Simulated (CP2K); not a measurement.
# C3H5N (SMILES CC#CN): levels of theory compared

Aim: a comparison of 3 runs (AM1, DFTB2-UFF, PDG) of C3H5N. 

The results are computed with CP2K 2026.2.

4 further runs of the same task are left out: 3 that didn't finish, 1 set aside as unsound or not needed.

### 1 Starting point

C3H5N has 9 atoms, charge 0, and is taken as a singlet. As SMILES, `CC#CN`. The shape is that of a GFN2-xTB optimisation.

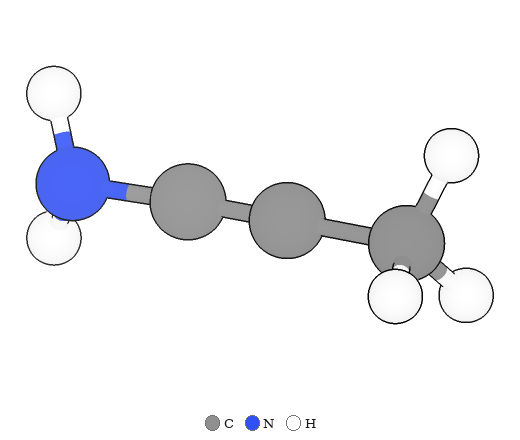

Viewed from a chosen angle; carbon grey, nitrogen blue, hydrogen white.

### 2 The energy at AM1 (run 1)

The input, molecule.inp:

```
&GLOBAL
  PROJECT molecule
  RUN_TYPE ENERGY
  PRINT_LEVEL MEDIUM
&END GLOBAL

&FORCE_EVAL
  METHOD QUICKSTEP
  &DFT
    &QS
      METHOD AM1
      EPS_DEFAULT 1.0E-10
      &SE
        &COULOMB
          CUTOFF [angstrom] 50
          RC_RANGE [angstrom] 0
        &END COULOMB
        &EXCHANGE
          CUTOFF [angstrom] 50
          RC_RANGE [angstrom] 0
        &END EXCHANGE
      &END SE
    &END QS
    &POISSON
      PERIODIC NONE
      POISSON_SOLVER ANALYTIC
    &END POISSON
    &SCF
      SCF_GUESS ATOMIC
      EPS_SCF 1.0E-06
      MAX_SCF 40
      &OT
        MINIMIZER DIIS
        PRECONDITIONER FULL_ALL
      &END OT
      &OUTER_SCF
        EPS_SCF 1.0E-06
        MAX_SCF 8
      &END OUTER_SCF
    &END SCF
    &PRINT
      &MOMENTS
        PERIODIC F
        REFERENCE COM
        MAX_MOMENT 1
      &END MOMENTS
      &MO_CUBES
        NLUMO 1
        NHOMO -1
        WRITE_CUBE F
      &END MO_CUBES
      &HIRSHFELD OFF
      &END HIRSHFELD
    &END PRINT
  &END DFT
  &SUBSYS
    &CELL
      ABC 11.6 14.7 14.3
      PERIODIC NONE
    &END CELL
    &COORD
      UNIT bohr
      C     -0.5168779     2.5293795    -2.0901127
      C     -0.0176311     0.4602995    -0.3657376
      C      0.4153051    -1.2477862     1.0606844
      N      1.0582088    -3.1386272     2.6551030
      H     -1.7043629     1.8876852    -3.6473982
      H     -1.4975135     4.0443730    -1.0966648
      H      1.2453673     3.2723064    -2.8583052
      H      0.3098584    -2.9299826     4.4037233
      H      0.7076457    -4.8776855     1.9386889
    &END COORD
    &TOPOLOGY
      &CENTER_COORDINATES
      &END CENTER_COORDINATES
    &END TOPOLOGY
  &END SUBSYS
&END FORCE_EVAL
```

Command:

```bash
$ OMP_NUM_THREADS=1 cp2k.psmp molecule.inp > molecule.out
```

The program printed:

```text
CP2K| version string:                                       CP2K version 2026.2
[...]
 GLOBAL| Method name                                                        CP2K
[...]
 GLOBAL| Run type                                                         ENERGY
[...]
                             - Atoms:                                          9
[...]
                             - Spherical basis functions:                     21
[...]
 Number of electrons:                                                         22
[...]
     1 OT DIIS     0.15E+00    0.0     0.42043382       -19.5848741790 -1.96E+01
[...]
     2 OT DIIS     0.15E+00    0.0     0.00000098       -24.1967627098 -6.95E-11
  *** SCF run converged in     2 steps ***
  Core-core repulsion energy [eV]:                           1258.14236292067199
  Core Hamiltonian energy [eV]:                             -1028.22960044263118
  Two-electron integral energy [eV]:                        -1776.68032132206895
  Electronic energy [eV]:                                   -1916.56976110366531
  Total energy [eV]:                                         -658.42739818299356
  Atomic reference energy [eV]:                               660.26565885019113
  Heat of formation [kcal/mol]:                                42.39130140206338
[...]
 SE_DIPOLE| Moment [Debye]          1.38832897       0.56776180      -0.23659294
 SE_DIPOLE| Derivative [a.u.]       0.00000000       0.00000000       0.00000000
 *** WARNING in qs_scf_post_se.F:140 :: Printing of MO cube files not ***
 *** implemented for Semi-Empirical method.                           ***
 ENERGY| Total FORCE_EVAL ( QS ) energy [hartree]            -24.196762709822728
[...]
```

It took 0.89 s on 1 thread of Arm Neoverse N1, shared host; peak memory 0.14 GiB.

### 3 A single-point energy at DFTB2-UFF (run 2)

The input, mol.inp:

```
&GLOBAL
   PROJECT mol
   RUN_TYPE ENERGY
   PRINT_LEVEL MEDIUM
&END GLOBAL

&FORCE_EVAL
   METHOD QUICKSTEP
   &DFT
      CHARGE 0
      MULTIPLICITY 1
      &QS
         METHOD DFTB
         EPS_DEFAULT 1.0E-10
         &DFTB
            SELF_CONSISTENT T
            DISPERSION T
            &PARAMETER
               PARAM_FILE_PATH DFTB/scc
               PARAM_FILE_NAME scc_parameter
               UFF_FORCE_FIELD uff_table
            &END PARAMETER
         &END DFTB
      &END QS
      &POISSON
         PERIODIC NONE
         POISSON_SOLVER ANALYTIC
      &END POISSON
      &SCF
         SCF_GUESS ATOMIC
         EPS_SCF 1.0E-07
         MAX_SCF 50
         &OT ON
            MINIMIZER DIIS
            PRECONDITIONER FULL_SINGLE_INVERSE
            LINESEARCH GOLD
         &END OT
         &OUTER_SCF
            EPS_SCF 1.0E-07
            MAX_SCF 10
         &END OUTER_SCF
      &END SCF
      &PRINT
         &MOMENTS
            PERIODIC F
            REFERENCE COM
            MAX_MOMENT 1
         &END MOMENTS
         &MO_CUBES
            NLUMO 1
            NHOMO -1
            WRITE_CUBE F
         &END MO_CUBES
         &HIRSHFELD OFF
         &END HIRSHFELD
      &END PRINT
   &END DFT
   &SUBSYS
      &CELL
         ABC [angstrom] 13.6 16.7 16.3
         PERIODIC NONE
      &END CELL
      &COORD
         C      6.647925     9.908975     6.843845
         C      6.912115     8.814065     7.756345
         C      7.141215     7.910185     8.511175
         N      7.481425     6.909595     9.354905
         H      6.019535     9.569405     6.019765
         H      6.128995    10.710675     7.369555
         H      7.580465    10.302115     6.437335
         H      7.085415     7.020005    10.280235
         H      7.295915     5.989325     8.975795
      &END COORD
   &END SUBSYS
&END FORCE_EVAL
```

Command:

```bash
$ OMP_NUM_THREADS=1 cp2k.psmp -i mol.inp -o mol.out
```

The program printed:

```text
CP2K| version string:                                       CP2K version 2026.2
[...]
 GLOBAL| Method name                                                        CP2K
[...]
 GLOBAL| Run type                                                         ENERGY
[...]
                             - Atoms:                                          9
[...]
                             - Spherical basis functions:                     21
[...]
 Number of electrons:                                                         22
[...]
     1 OT DIIS     0.80E-01    0.0     0.31510126        -6.0736052683 -6.07E+00
[...]
    34 OT DIIS     0.80E-01    0.0     0.00000010        -9.3063854729 -6.54E-13
  *** SCF run converged in    34 steps ***
[...]
 TB_DIPOLE| Moment [Debye]         -0.44156790      -0.73924532       0.52522464
 TB_DIPOLE| Derivative [a.u.]       0.00000000       0.00000000       0.00000000
 *** WARNING in qs_scf_post_tb.F:608 :: Printing of MO cube files not ***
 *** implemented for TB methods.                                      ***
 ENERGY| Total FORCE_EVAL ( QS ) energy [hartree]             -9.306385472912270
[...]
```

Wall time 0.85 s (1 thread of Arm Neoverse N1, shared host); peak memory 0.14 GiB.

### 4 Energy and gradient at PDG (run 3)

The input, gas.inp:

```
&GLOBAL
   PROJECT gas
   RUN_TYPE ENERGY_FORCE
   PRINT_LEVEL MEDIUM
&END GLOBAL

&FORCE_EVAL
   METHOD QUICKSTEP
   &DFT
      &QS
         METHOD PDG
         EPS_DEFAULT 1.0E-10
         &SE
            &COULOMB
               CUTOFF [angstrom] 50
               RC_RANGE [angstrom] 0
            &END COULOMB
            &EXCHANGE
               CUTOFF [angstrom] 50
               RC_RANGE [angstrom] 0
            &END EXCHANGE
         &END SE
      &END QS
      &POISSON
         PERIODIC NONE
         POISSON_SOLVER ANALYTIC
      &END POISSON
      &SCF
         SCF_GUESS ATOMIC
         EPS_SCF 1.0E-07
         MAX_SCF 40
         &OT
            MINIMIZER DIIS
            PRECONDITIONER FULL_ALL
         &END OT
         &OUTER_SCF
            EPS_SCF 1.0E-07
            MAX_SCF 5
         &END OUTER_SCF
      &END SCF
      # extra output
      &PRINT
         &MOMENTS
            PERIODIC F
            REFERENCE COM
            MAX_MOMENT 1
         &END MOMENTS
         &MO_CUBES
            NLUMO 5
            NHOMO -1
            WRITE_CUBE F
         &END MO_CUBES
         &HIRSHFELD OFF
         &END HIRSHFELD
      &END PRINT
   &END DFT
   # structure
   &SUBSYS
      &CELL
         ABC 9.6 12.7 12.3
         PERIODIC NONE
      &END CELL
      &COORD
         UNIT bohr
         C     -0.5168779     2.5293795    -2.0901127
         C     -0.0176311     0.4602995    -0.3657376
         C      0.4153051    -1.2477862     1.0606844
         N      1.0582088    -3.1386272     2.6551030
         H     -1.7043629     1.8876852    -3.6473982
         H     -1.4975135     4.0443730    -1.0966648
         H      1.2453673     3.2723064    -2.8583052
         H      0.3098584    -2.9299826     4.4037233
         H      0.7076457    -4.8776855     1.9386889
      &END COORD
      &TOPOLOGY
         &CENTER_COORDINATES
         &END CENTER_COORDINATES
      &END TOPOLOGY
   &END SUBSYS
   # extra output
   &PRINT
      &FORCES ON
      &END FORCES
   &END PRINT
&END FORCE_EVAL
```

Command:

```bash
$ OMP_NUM_THREADS=1 cp2k.psmp -i gas.inp > gas.out 2>&1
```

The program printed:

```text
CP2K| version string:                                       CP2K version 2026.2
[...]
 GLOBAL| Method name                                                        CP2K
[...]
 GLOBAL| Run type                                                   ENERGY_FORCE
[...]
                             - Atoms:                                          9
[...]
                             - Spherical basis functions:                     21
[...]
 Number of electrons:                                                         22
[...]
     1 OT DIIS     0.15E+00    0.0     0.39831290       -17.7706716228 -1.78E+01
[...]
     5 OT DIIS     0.15E+00    0.0     0.00000004       -22.0837540627 -1.63E-12
  *** SCF run converged in     5 steps ***
  Core-core repulsion energy [eV]:                           1235.26169006522059
  Core Hamiltonian energy [eV]:                              -909.91086830258598
  Two-electron integral energy [eV]:                        -1852.56066111200448
  Electronic energy [eV]:                                   -1836.19119885858822
  Total energy [eV]:                                         -600.92950879336752
  Atomic reference energy [eV]:                               602.73215985019101
  Heat of formation [kcal/mol]:                                41.57012421369448
[...]
 SE_DIPOLE| Moment [Debye]          1.21227384       0.32786860      -0.07067383
 SE_DIPOLE| Derivative [a.u.]       0.00000000       0.00000000       0.00000000
[...]
 ENERGY| Total FORCE_EVAL ( QS ) energy [hartree]            -22.083754062679965
 FORCES| Atomic forces [hartree/bohr]
 FORCES|   Atom     x               y               z               |f|
 FORCES|      1  3.40773452E-03 -1.72067196E-02  1.44804620E-02   2.27457168E-02
 FORCES|      2  2.09440523E-03  4.85913146E-07  1.43071479E-04   2.09928629E-03
 FORCES|      3 -1.24691787E-02  2.35341111E-02 -2.10238288E-02   3.39313451E-02
 FORCES|      4  2.44693702E-03 -3.06530758E-02  2.50069843E-02   3.96351841E-02
 FORCES|      5  2.30596641E-04  2.60018577E-03 -1.22171626E-03   2.88214009E-03
 FORCES|      6 -6.28068713E-05  1.85599836E-03 -2.39664808E-03   3.03192952E-03
 FORCES|      7 -1.43486922E-03  1.77711531E-03 -1.49699228E-03   2.73092922E-03
 FORCES|      8  5.36988659E-03 -2.87632519E-03 -2.17806959E-02   2.26165347E-02
 FORCES|      9  4.17294814E-04  2.09682241E-02  8.28936358E-03   2.25511442E-02
 FORCES| Sum    -2.15105711E-16  2.15105711E-16 -4.92661467E-16
 FORCES| Total atomic force                                       5.79013173E-16
[...]
```

Wall time 0.95 s (1 thread of Arm Neoverse N1, shared host); peak memory 0.14 GiB.

### 5 The series

```tsv
run	level	SCF convergence threshold	iteration cap	energy (Eh)	dipole moment (D)	heat of formation (kcal/mol)	wall time
1	AM1	1e-06	40	-24.196763	1.52	42.4	0.89 s
2	DFTB2-UFF	1e-07	50	-9.306385	1.01	–	0.85 s
3	PDG	1e-07	40	-22.083754	1.26	41.6	0.95 s
```

### 6 What came out

| quantity | value |
| --- | --- |
| run 3: total energy | -22.08375 Eh |
| run 3: dipole moment (of the density that the program reports) | 1.26 D |
| run 3: heat of formation at this unrelaxed shape | 41.6 kcal/mol |
| run 3: largest force on an atom | 2.038 eV/Å |

In words: The dipole moment (its size) runs from 1.01 D (DFTB2-UFF) to 1.52 D (AM1). Some of these are taken from atomic charges alone. Force-field and semi-empirical energies have zeros of their own, so their totals don't compare. All runs together took 2.7 s, the longest 0.95 s.
